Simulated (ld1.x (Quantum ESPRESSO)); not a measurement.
# Pseudopotential generation for promethium: PAW, PBEsol

Do these settings give a usable potential? It is generated, then checked for transferability, scattering, ghosts and hardness.

The numbers are computed with ld1.x (Quantum ESPRESSO) 7.5 (PBEsol, scalar-relativistic, spin-unpolarised reference atom).

## Step 1: The atom and the settings

Typed settings, in words:

```
element                 : promethium (Pm, Z = 61)
type                    : PAW
frozen core             : [Kr] 4d10
valence charge          : 15
reference configuration : 4f4 5s2 5p6 5d0 6s0 6p0 (charge +3)
partial waves           : 5s (bound): rcut 1.95, rcutus 2.15 bohr; 6s (bound, empty): rcut 1.95, rcutus 2.15 bohr; 5p (bound): rcut 2.15, rcutus 2.35 bohr; 6p (bound, empty): rcut 2.15, rcutus 2.35 bohr; 5d (bound, empty): rcut 3.20, rcutus 3.45 bohr; 5d channel at 1.9 Ry: rcut 3.20, rcutus 3.45 bohr; 4f (bound): rcut 1.10, rcutus 1.35 bohr; 4f channel at 1 Ry: rcut 1.10, rcutus 1.35 bohr
local potential         : all-electron potential smoothed inside 1.65 bohr (lloc = -1)
core correction         : Bessel-smoothed model core inside 1.00 bohr
augmentation charge     : PSQ, radius 0.95 bohr
```

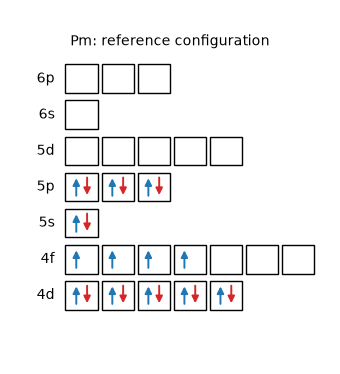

The outer shells as boxes. The arrows follow Hund's rule for the drawing; the calculation itself is spin-unpolarised.

## Step 2: Generation

The input, Pm.in:

```
 &input
   title='Pm', zed=61., rel=1, dft='PBESOL', iswitch=3,
   config='[Xe] 4f4 5d0 6s0 6p0',
   nld=4, rlderiv=3.75, eminld=-7.0, emaxld=5.0, deld=0.02
 /
 &inputp
   pseudotype=3, lpaw=.true., tm=.true., lloc=-1, rcloc=1.65,
   nlcc=.true., new_core_ps=.true., rcore=1.00,
   which_augfun='PSQ', rmatch_augfun=0.95,
   file_pseudopw='Pm.UPF', file_wfcaegen='ae.wfc', file_wfcncgen='nc.wfc', file_beta='beta', file_chi='chi', file_wfcusgen='us.wfc'
 /
8
5S  1  0   2.00   0.00  1.95  2.15  0.0
6S  2  0   0.00   0.00  1.95  2.15  0.0
5P  2  1   6.00   0.00  2.15  2.35  0.0
6P  3  1   0.00   0.00  2.15  2.35  0.0
5D  3  2   0.00   0.00  3.20  3.45  0.0
5D  3  2   0.00   1.90  3.20  3.45  0.0
4F  4  3   4.00   0.00  1.10  1.35  0.0
4F  4  3   0.00   1.00  1.10  1.35  0.0
 &test
   configts(1)='4f4 5s2 5p6 5d0 6s0 6p0'
 /
```

The run is started by

```bash
$ ld1.x < Pm.in > Pm.out
```

What the program wrote to Pm.out (without the banner and most projector matrices):

```text
     Program LD1 v.7.5
     --------------------------- All-electron run ----------------------------

     Pm
     scalar relativistic calculation

     atomic number is 61.00
     dft =PBESOL   lsd =0 sic =0 latt =0  beta=0.20 tr2=1.0E-14
     Exchange-correlation= PBESOL
                           (   1   4  10   8   0   0   0)
     mesh =1259 r(mesh) = 100.89962 a.u. xmin = -7.00 dx = 0.01250
     1 Ry =  13.60569312 eV, c = 137.03599908

     n l     nl                  e(Ry)          e(Ha)          e(eV)
     1 0     1S 1( 2.00)     -3310.0414     -1655.0207    -45035.4078
     2 0     2S 1( 2.00)      -540.1104      -270.0552     -7348.5762
     2 1     2P 1( 6.00)      -482.6220      -241.3110     -6566.4062
     3 0     3S 1( 2.00)      -119.6019       -59.8009     -1627.2662
     3 1     3P 1( 6.00)      -101.5542       -50.7771     -1381.7158
     4 0     4S 1( 2.00)       -25.5986       -12.7993      -348.2860
     4 1     4P 1( 6.00)       -19.6647        -9.8324      -267.5522
     3 2     3D 1(10.00)       -76.8063       -38.4031     -1045.0026
     5 0     5S 1( 2.00)        -5.0951        -2.5475       -69.3219
     5 1     5P 1( 6.00)        -3.6065        -1.8032       -49.0687
     4 2     4D 1(10.00)       -11.2824        -5.6412      -153.5044
     4 3     4F 1( 4.00)        -2.3302        -1.1651       -31.7035
     5 2     5D 1( 0.00)        -1.7827        -0.8914       -24.2555
     6 0     6S 1( 0.00)        -1.5777        -0.7888       -21.4654
     6 1     6P 1( 0.00)        -1.2122        -0.6061       -16.4933

     final scf error:  3.5E-15 reached in  24 iterations

     Etot =  -20031.005277 Ry,  -10015.502639 Ha, -272535.710750 eV

     Ekin =   21365.388461 Ry,   10682.694230 Ha,  290690.918852 eV
     Encl =  -48585.037820 Ry,  -24292.518910 Ha, -661033.114944 eV
     Eh   =    7636.760926 Ry,    3818.380463 Ha,  103903.425615 eV
     Exc  =    -448.116845 Ry,    -224.058422 Ha,   -6096.940273 eV

     normalization and overlap integrals

     s(1S/1S) =  1.000000  <r> =   0.0232  <r2> =    0.0007  r(max) =   0.0148
     s(2S/2S) =  1.000000  <r> =   0.0990  <r2> =    0.0116  r(max) =   0.0843
     s(2P/2P) =  1.000000  <r> =   0.0871  <r2> =    0.0093  r(max) =   0.0673
     s(3S/3S) =  1.000000  <r> =   0.2607  <r2> =    0.0776  r(max) =   0.2379
     s(3P/3P) =  1.000000  <r> =   0.2589  <r2> =    0.0777  r(max) =   0.2350
     s(4S/4S) =  1.000000  <r> =   0.5922  <r2> =    0.3956  r(max) =   0.5497
     s(4P/4P) =  1.000000  <r> =   0.6266  <r2> =    0.4464  r(max) =   0.5779
     s(3D/3D) =  1.000000  <r> =   0.2363  <r2> =    0.0657  r(max) =   0.1924
     s(5S/5S) =  1.000000  <r> =   1.4047  <r2> =    2.2124  r(max) =   1.2701
     s(5P/5P) =  1.000000  <r> =   1.6114  <r2> =    2.9270  r(max) =   1.4393
     s(4D/4D) =  1.000000  <r> =   0.6850  <r2> =    0.5442  r(max) =   0.6000
     s(4F/4F) =  1.000000  <r> =   0.9367  <r2> =    1.1278  r(max) =   0.6229
     s(5D/5D) =  1.000000  <r> =   2.2271  <r2> =    5.6728  r(max) =   1.8948
     s(6S/6S) =  1.000000  <r> =   3.2290  <r2> =   11.5973  r(max) =   3.0091
     s(6P/6P) =  1.000000  <r> =   3.7888  <r2> =   15.9929  r(max) =   3.5400

     ------------------------ End of All-electron run ------------------------

     --------------------- Generating PAW atomic setup --------------------

      Generating local potential from pseudized AE potential:
      Matching radius rcloc =   1.6500

      Local pseudo, rcloc= 1.631 Estimated cut-off energy=     8.86 Ry

      Computing core charge for nlcc:

       r > 1.00 : true rho core
      Core charge pseudized with two Bessel functions
      Integrated core pseudo-charge :  22.24
      Wfc-us  5S rcutus= 2.147  Estimated cut-off energy=    11.89 Ry
      Wfc-us  6S rcutus= 2.147  Estimated cut-off energy=    23.93 Ry
      Wfc-us  5P rcutus= 2.373  Estimated cut-off energy=    15.09 Ry
      Wfc-us  6P rcutus= 2.373  Estimated cut-off energy=    27.81 Ry
      Wfc-us  5D rcutus= 3.453  Estimated cut-off energy=    10.16 Ry
      Wfc-us  5D rcutus= 3.453  Estimated cut-off energy=    12.78 Ry
      Wfc-us  4F rcutus= 1.335  Estimated cut-off energy=    88.83 Ry
      Wfc-us  4F rcutus= 1.335  Estimated cut-off energy=   150.41 Ry

     Required augmentation: PSQ   radius:    0.950000

     Q pseudized with Bessel functions
     Expected ecutrho=     617.4184 due to l1=  2   l2=  3

     Estimated PAW energy = -558.656402 Ryd

     The PAW screened D coefficients
    13.30259     7.29734     0.00000     0.00000     0.00000     0.00000
     0.00000     0.00000
     7.29734     4.03807     0.00000     0.00000     0.00000     0.00000
     0.00000     0.00000
     0.00000     0.00000     2.39590     2.51016     0.00000     0.00000
     0.00000     0.00000
     0.00000     0.00000     2.51016     1.88586     0.00000     0.00000
     0.00000     0.00000
     0.00000     0.00000     0.00000     0.00000    -0.51725    -0.36051
     0.00000     0.00000
     0.00000     0.00000     0.00000     0.00000    -0.36051     0.47437
     0.00000     0.00000
     0.00000     0.00000     0.00000     0.00000     0.00000     0.00000
    -4.07517    -3.49604
     0.00000     0.00000     0.00000     0.00000     0.00000     0.00000
    -3.49604    -8.64883

     The PAW descreened D coefficients (US)
     1.50759     0.19383     0.00000     0.00000     0.00000     0.00000
     0.00000     0.00000
     0.19383    -0.29598     0.00000     0.00000     0.00000     0.00000
     0.00000     0.00000
     0.00000     0.00000     1.55481    -0.02923     0.00000     0.00000
     0.00000     0.00000
     0.00000     0.00000    -0.02923    -0.94544     0.00000     0.00000
     0.00000     0.00000
     0.00000     0.00000     0.00000     0.00000     1.59979     1.91377
     0.00000     0.00000
     0.00000     0.00000     0.00000     0.00000     1.91377     1.45555
     0.00000     0.00000
     0.00000     0.00000     0.00000     0.00000     0.00000     0.00000
     4.57588     0.10882
     0.00000     0.00000     0.00000     0.00000     0.00000     0.00000
     0.10882    -9.21254

     ------------------- End of pseudopotential generation -------------------

     [... the all-electron block is printed once more ...]


     Computing logarithmic derivative in   3.74490
     Computing logarithmic derivative in   3.74490
     Computing the partial wave expansion
     R is outside the sphere for l=    0 j= 0.00
     R is outside the sphere for l=    0 j= 0.00
     R is outside the sphere for l=    1 j= 0.00
     R is outside the sphere for l=    1 j= 0.00
     R is outside the sphere for l=    2 j= 0.00
     R is outside the sphere for l=    2 j= 0.00
     R is outside the sphere for l=    3 j= 0.00
     R is outside the sphere for l=    3 j= 0.00

     ---------------------- Testing the pseudopotential ----------------------

     Pm
     scalar relativistic calculation

     atomic number is 61.00   valence charge is 15.00
     dft = SLA  PW   PSX  PSC   lsd =0 sic =0 latt =0  beta=0.20 tr2=1.0E-14
     mesh =1259 r(mesh) = 100.89962 xmin = -7.00 dx = 0.01250

     n l     nl             e AE (Ry)        e PS (Ry)    De AE-PS (Ry)
     4 3     4F   1( 4.00)       -2.33017       -2.33017        0.00000
     1 0     5S   1( 2.00)       -5.09507       -5.09507       -0.00000
     2 1     5P   1( 6.00)       -3.60648       -3.60648        0.00000
     3 2     5D   1( 0.00)       -1.78275       -1.78275        0.00000
     2 0     6S   1( 0.00)       -1.57768       -1.57767       -0.00000
     3 1     6P   1( 0.00)       -1.21223       -1.21223       -0.00000

     eps = 9.6E-16  iter =  4

     Etot =  -20031.005277 Ry,  -10015.502639 Ha, -272535.710750 eV
     Etotps =  -558.656406 Ry,    -279.328203 Ha,   -7600.907615 eV

     Ekin =     257.239062 Ry,     128.619531 Ha,    3499.915736 eV
     Encl =    -464.014519 Ry,    -232.007260 Ha,   -6313.239154 eV
     Ehrt =      96.235892 Ry,      48.117946 Ha,    1309.356018 eV
     Ecxc =    -448.116841 Ry,    -224.058420 Ha,   -6096.940216 eV
     (Ecc =     -68.560015 Ry,     -34.280008 Ha,    -932.806526 eV)

     ---------------------- End of pseudopotential test ----------------------
```

Wall time 3.3 s (1 thread of Neoverse-V1, shared host). (Generation and the later configuration tests together.)

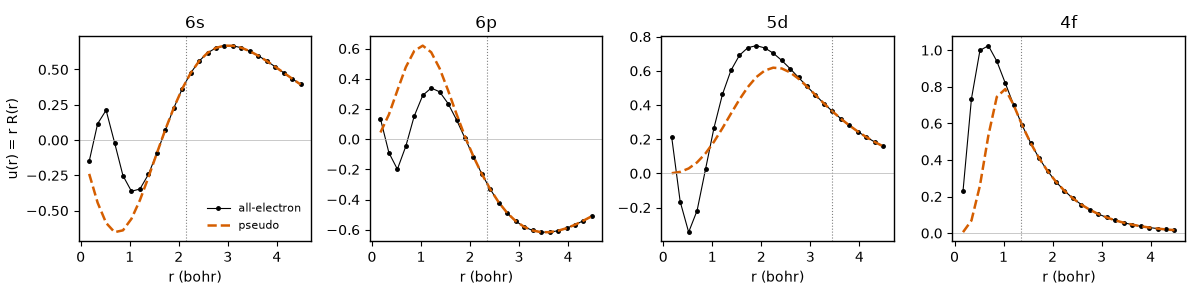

All-electron and pseudo partial waves (6s, 6p, 5d, 4f), with the matching radii dotted. The curves join 26 sampled radii, too few to resolve the innermost nodes.

## Step 3: Transferability test

The input, Pm.test.in:

```
 &input
   title='Pm', zed=61., rel=1, dft='PBESOL', iswitch=2,
   config='[Xe] 4f4 5d0 6s0 6p0'
 /
 &test
   file_pseudo='Pm.UPF', nconf=8,
   configts(1)='4f4 5s2 5p6 5d0 6s0 6p0',
   configts(2)='4f5 5s2 5p6 5d0 6s2 6p0',
   configts(3)='4f5 5s2 5p6 5d0 6s1 6p0',
   configts(4)='4f5 5s2 5p6 5d0 6s0 6p0',
   configts(5)='4f6 5s2 5p6 5d0 6s0 6p0',
   configts(6)='4f5 5s1 5p6 5d0 6s2 6p0',
   configts(7)='4f3 5s2 5p6 5d0 6s0 6p0',
   configts(8)='4f5 5s2 5p5 5d0 6s2 6p0'
 /
```

The run is started by

```bash
$ ld1.x < Pm.test.in > Pm.test.out
```

Pm.test.out, the pseudopotential blocks:

```text
     ---------------------- Testing the pseudopotential ----------------------

     Pm
     scalar relativistic calculation

     atomic number is 61.00   valence charge is 15.00
     dft =SLA  PW   PSX  PSC   lsd =0 sic =0 latt =0  beta=0.20 tr2=1.0E-14
     mesh =1259 r(mesh) = 100.89962 xmin = -7.00 dx = 0.01250

     n l     nl             e AE (Ry)        e PS (Ry)    De AE-PS (Ry)
     4 3     4F   1( 4.00)       -2.33017       -2.33017        0.00000
     1 0     5S   1( 2.00)       -5.09507       -5.09507       -0.00000
     2 1     5P   1( 6.00)       -3.60648       -3.60648        0.00000
     3 2     5D   1( 0.00)       -1.78275       -1.78275        0.00000
     2 0     6S   1( 0.00)       -1.57768       -1.57767       -0.00000
     3 1     6P   1( 0.00)       -1.21223       -1.21223       -0.00000

     eps = 5.1E-16  iter =  4

     Etot =  -20031.005277 Ry,  -10015.502639 Ha, -272535.710750 eV
     Etotps =  -558.656406 Ry,    -279.328203 Ha,   -7600.907615 eV

     Ekin =     257.239062 Ry,     128.619531 Ha,    3499.915740 eV
     Encl =    -464.014520 Ry,    -232.007260 Ha,   -6313.239158 eV
     Ehrt =      96.235892 Ry,      48.117946 Ha,    1309.356019 eV
     Ecxc =    -448.116841 Ry,    -224.058420 Ha,   -6096.940216 eV
     (Ecc =     -68.560015 Ry,     -34.280008 Ha,    -932.806526 eV)

     ---------------------- End of pseudopotential test ----------------------

     ---------------------- Testing the pseudopotential ----------------------

     Pm
     [...]
     n l     nl             e AE (Ry)        e PS (Ry)    De AE-PS (Ry)
     4 3     4F   1( 5.00)       -0.16088       -0.15584       -0.00505  !
     1 0     5S   1( 2.00)       -3.07958       -3.08282        0.00324
     2 1     5P   1( 6.00)       -1.66715       -1.67028        0.00313
     3 2     5D   1( 0.00)       -0.13369       -0.13579        0.00210
     2 0     6S   1( 2.00)       -0.26167       -0.26223        0.00057
     3 1     6P   1( 0.00)       -0.08849       -0.08832       -0.00017

     eps = 9.8E-15  iter = 20

     Etot =  -20033.942866 Ry,  -10016.971433 Ha, -272575.678672 eV
     Etotps =  -561.589248 Ry,    -280.794624 Ha,   -7640.810969 eV
     dEtot_ae =      -2.937588 Ry
     dEtot_ps =      -2.932842 Ry,   Delta E=      -0.004746 Ry

     [...]
     ---------------------- End of pseudopotential test ----------------------

     ---------------------- Testing the pseudopotential ----------------------

     Pm
     [...]
     n l     nl             e AE (Ry)        e PS (Ry)    De AE-PS (Ry)
     4 3     4F   1( 5.00)       -0.60282       -0.59707       -0.00575  !
     1 0     5S   1( 2.00)       -3.52678       -3.53007        0.00329
     2 1     5P   1( 6.00)       -2.11321       -2.11651        0.00330
     3 2     5D   1( 0.00)       -0.53494       -0.53717        0.00223
     2 0     6S   1( 1.00)       -0.61061       -0.61152        0.00091
     3 1     6P   1( 0.00)       -0.38535       -0.38537        0.00002

     eps = 8.2E-15  iter = 19

     Etot =  -20033.509903 Ry,  -10016.754951 Ha, -272569.787911 eV
     Etotps =  -561.155369 Ry,    -280.577685 Ha,   -7634.907751 eV
     dEtot_ae =      -2.504625 Ry
     dEtot_ps =      -2.498964 Ry,   Delta E=      -0.005661 Ry

     [...]
     ---------------------- End of pseudopotential test ----------------------

     ---------------------- Testing the pseudopotential ----------------------

     Pm
     [...]
     n l     nl             e AE (Ry)        e PS (Ry)    De AE-PS (Ry)
     4 3     4F   1( 5.00)       -1.11842       -1.11147       -0.00695  !
     1 0     5S   1( 2.00)       -4.04851       -4.05165        0.00314
     2 1     5P   1( 6.00)       -2.63052       -2.63384        0.00332
     3 2     5D   1( 0.00)       -0.99548       -0.99759        0.00211
     2 0     6S   1( 0.00)       -0.98657       -0.98784        0.00127
     3 1     6P   1( 0.00)       -0.70339       -0.70387        0.00049

     eps = 5.7E-15  iter = 17

     Etot =  -20032.713119 Ry,  -10016.356560 Ha, -272558.947124 eV
     Etotps =  -560.357263 Ry,    -280.178631 Ha,   -7624.048959 eV
     dEtot_ae =      -1.707842 Ry
     dEtot_ps =      -1.700857 Ry,   Delta E=      -0.006985 Ry

     [...]
     ---------------------- End of pseudopotential test ----------------------
```

4 tests gave no usable energy difference (4f6 5s2 5p6 5d0 6s0 6p0; 4f5 5s1 5p6 5d0 6s2 6p0; 4f3 5s2 5p6 5d0 6s0 6p0; 4f5 5s2 5p5 5d0 6s2 6p0); the test run stopped with "negative rho".

Excitation and ionisation energies from 4f4 5s2 5p6 5d0 6s0 6p0, with the error of the potential. The frozen-core shift comes from a second all-electron run, not shown, with the core orbitals held at their reference shape; it is that run's ΔE less the relaxed one.

```tsv
valence configuration	charge	ΔE all-electron (eV)	error AE − PS (meV)	frozen-core shift (meV)
4f5 5s2 5p6 5d0 6s2 6p0	0	-39.968	-65	+165
4f5 5s2 5p6 5d0 6s1 6p0	+1	-34.077	-77	+176
4f5 5s2 5p6 5d0 6s0 6p0	+2	-23.236	-95	+189
```

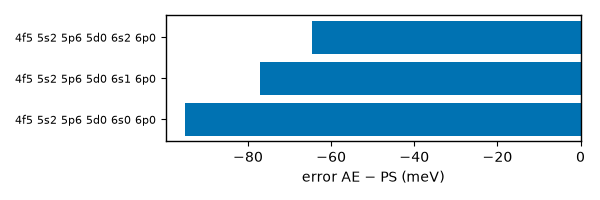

Error of the potential in each test configuration.

## Step 4: Logarithmic derivatives

Taken from the files of the generation run. The phase is arctan(r·u′/u) with u = r·R, unwrapped, with energies in Ry. A pole is an energy at which the radial function vanishes at the test radius. The pseudo phase is shifted by a multiple of π to meet the all-electron one at the reference energy. Levels narrower than the energy grid can be missing from the poles. The last column is the largest difference on the grid between −1 and +1 Ry.

| channel | radius (bohr) | reference (Ry) | poles AE | poles PS | window around the reference with phases within 0.05 rad (Ry) | largest difference near zero (rad) |
| --- | --- | --- | --- | --- | --- | --- |
| s | 3.75 | -1.58 | -5.09, -0.77, 3.83 | -5.09, -0.77, 1.79, 4.09 | below 0.6 | 0.110 |
| p | 3.75 | -1.21 | -3.58, 0.07, 4.88 | -3.58, 0.07, 4.85 | the whole range | 0.000 |
| d | 3.75 | -1.78 | -1.62, 1.61 | -1.62, 1.60 | below -0.5 | 0.129 |
| f | 3.75 | -2.33 | -2.33, 0.40, 3.89 | -2.33, 0.40, 3.90 | the whole range | 0.001 |

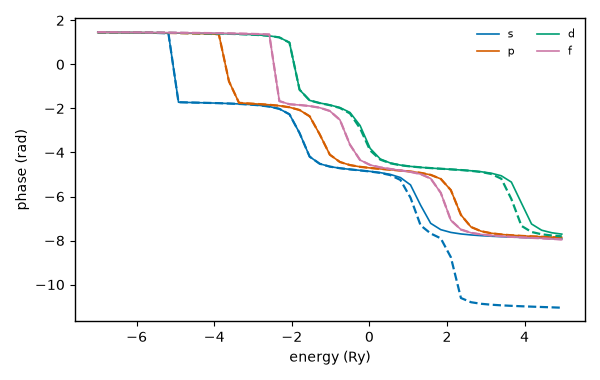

All-electron (solid) and pseudo (dashed) phases against energy.

## Step 5: Plane-wave convergence, by spherical Bessel functions

This step uses the generator's waves and projectors in a separate script. Basis: spherical Bessel functions vanishing at 20 bohr, q² up to the cutoff; potential fixed at the reference.

All-electron valence levels (Ry): 5s -5.0951, 6s -1.5777, 5p -3.6065, 6p -1.2122, 5d -1.7828, 4f -2.3302. The lowest levels of each channel (Ry) by cutoff; the last column sums, over occupied levels, occupation times the distance from the level at 400 Ry. A positive value at high cutoff is not a bound level.

```
cutoff (Ry)     s #1     s #2     p #1     p #2     d #1     f #1  Σ f·Δε (mRy)
          8  -5.0782  -1.5652  -3.5630  -1.1567  -1.7819  -0.7253        6714.0
         12  -5.0943  -1.5753  -3.6027  -1.1858  -1.7826  -0.7787        6230.3
         21  -5.0950  -1.5775  -3.6063  -1.2107  -1.7827  -1.1176        4852.2
         30  -5.0950  -1.5776  -3.6065  -1.2121  -1.7828  -1.7702        2240.3
         45  -5.0951  -1.5777  -3.6065  -1.2122  -1.7828  -2.2250         421.0
         55  -5.0951  -1.5777  -3.6065  -1.2122  -1.7828  -2.2935         147.0
         80  -5.0951  -1.5777  -3.6065  -1.2122  -1.7828  -2.3287           5.9
        100  -5.0951  -1.5777  -3.6065  -1.2122  -1.7828  -2.3292           4.0
        140  -5.0951  -1.5777  -3.6065  -1.2122  -1.7828  -2.3300           0.7
        180  -5.0951  -1.5777  -3.6065  -1.2122  -1.7828  -2.3302           0.2
        400  -5.0951  -1.5777  -3.6065  -1.2122  -1.7828  -2.3302           0.0
```

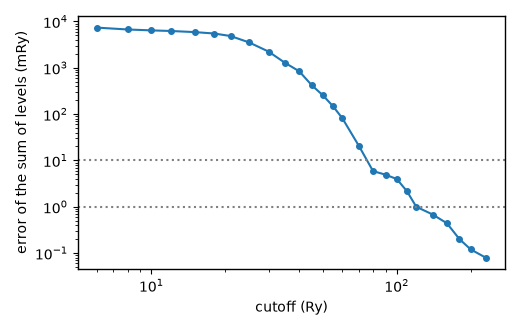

Occupation-weighted error of the valence levels against the cutoff; the dotted lines mark 10 and 1 mRy.

The sum stays within 10 mRy from 80 Ry and within 1 mRy from 140 Ry. The sum leaves out empty levels, which can need more. Ghost test: no level below the all-electron spectrum of its channel (s, p, d, f tested).

## Step 6: What came out

```
                                                quantity                                                    value
               cutoffs for 10 and 1 mRy, occupied levels                                         80 Ry and 140 Ry
                                            bound ghosts                                               none found
                            largest test error (AE − PS)  -95 meV, for 4f5 5s2 5p6 5d0 6s0 6p0 (4 tests unsolved)
largest phase difference near zero energy, channels read                                                0.129 rad
         lowest eigenvalue of the overlap (Bessel basis)                                                0.005 (p)
               density cutoff estimated by the generator                                                   617 Ry
```

The overlap operator is nearly singular (0.005). By total energies transferability is fair where solved: the largest error is 95 meV on 23.2 eV, for 4f5 5s2 5p6 5d0 6s0 6p0. The test run broke off, so later configurations gave nothing; the verdict rests on few tests. It counts as hard, with 80 Ry needed at the looser tolerance. The slowest occupied level is 4f: taken alone it needs 100 Ry to come within 1 mRy, against 15 Ry for 5p. The Bessel-basis test finds no level below the valence levels. Of the channels read, d scatters worst near zero energy, by up to 0.13 rad. The pseudo curves have a pole with no partner nearby in the atom's: s at 1.79 Ry. At positive energy that is a spurious or a displaced resonance. These are tests on the free atom; a crystal test is still owed.
